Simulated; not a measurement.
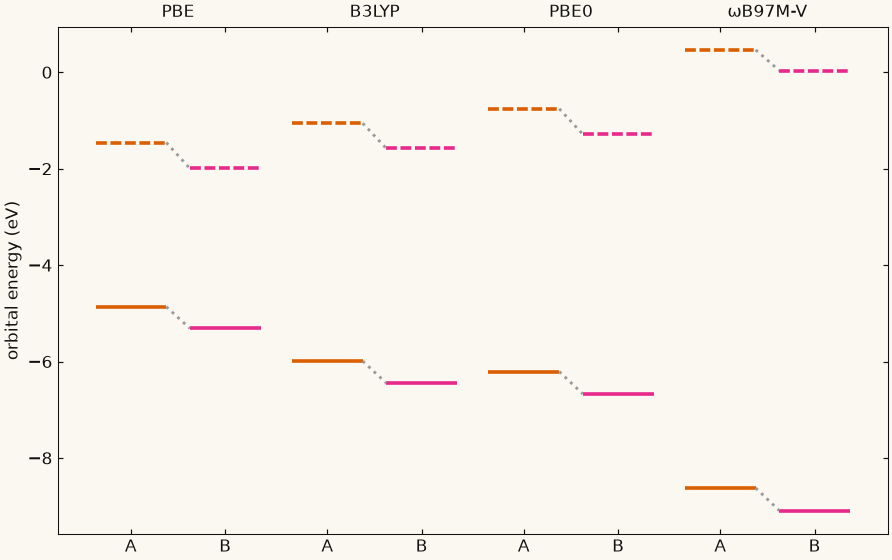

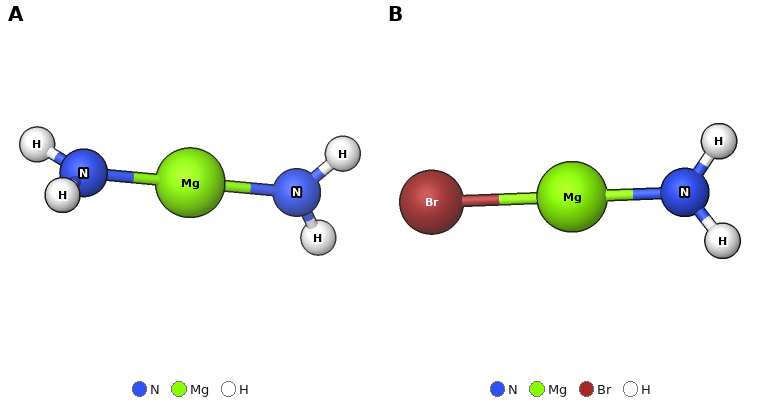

One change: A, MgN₂H₄ (SMILES [NH2][Mg][NH2]), becomes B, MgNH₂Br (SMILES [NH2][Mg][Br]). NH₂ on Mg is replaced by Br. HOMO (solid) and LUMO (dashed) computed in def2-TZVPP at PBE0-D4/def2-TZVP geometries, both minima by their frequencies, gas phase. Empty levels above zero depend strongly on the basis.

Q: What does the change do to HOMO and LUMO?

A: PBE: the HOMO falls by 0.45 eV, the LUMO falls by 0.54 eV, and the separation goes from 3.40 to 3.32 eV. B3LYP: the HOMO falls by 0.46 eV, the LUMO falls by 0.52 eV, and the separation goes from 4.93 to 4.87 eV. PBE0: the HOMO falls by 0.46 eV, the LUMO falls by 0.53 eV, and the separation goes from 5.45 to 5.39 eV. ωB97M-V: the HOMO falls by 0.47 eV, the LUMO falls by 0.43 eV, and the separation goes from 9.09 to 9.13 eV.

Q: Do the functionals agree on the effect?

A: They agree on the direction for both levels; the HOMO shift lies between −0.47 and −0.45 eV and the LUMO shift between −0.54 and −0.43 eV, while the separations themselves differ by up to 5.8 eV between functionals.
